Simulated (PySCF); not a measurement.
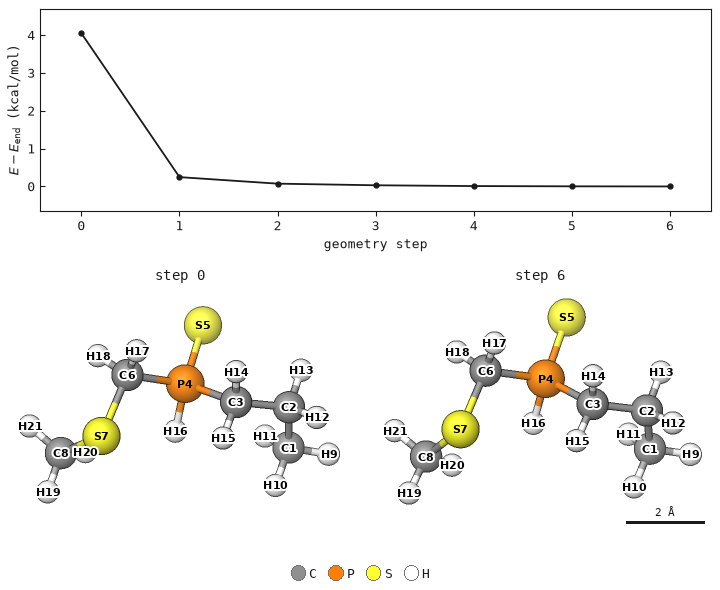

First and last geometry of a relaxation of C5H13PS2, with the history of the run. Style: ball-and-stick. Shown at a tilt.

The start comes from GFN2-xTB. Its atoms were then displaced at random by about 0.01 Å.

Computed with PySCF 2.14.0, density-fitted response routines, PBE0-D3(BJ)/def2-SVP geometry optimisation, gas phase. 

Q: Read the history and describe the run.

A: It converged. After 6 geometry steps the energy has fallen by 4.05 kcal/mol. The largest move after the best rigid fit is that of H20, 0.42 Å. Largest moves by element: H 0.42 Å, S 0.28 Å, C 0.19 Å, P 0.13 Å. Among the contacts that change: C3–P4 1.866 → 1.829 Å, C1–H11 1.071 → 1.102 Å, P4–H16 1.400 → 1.426 Å, P4–C6 1.815 → 1.838 Å. Bond angles that change, for instance: S7–C8–H20 107.8° → 112.3°, C1–C2–C3 110.6° → 114.1°, H19–C8–H21 112.2° → 108.7°. The run took 2.2 min on 1 thread of Arm Neoverse V2, with other jobs on the host.

| step | E − E(0), kcal/mol |
| --- | --- |
| 0 | 0.00 |
| 1 | -3.80 |
| 2 | -3.98 |
| 3 | -4.02 |
| 4 | -4.04 |
| 5 | -4.05 |
| 6 | -4.05 |
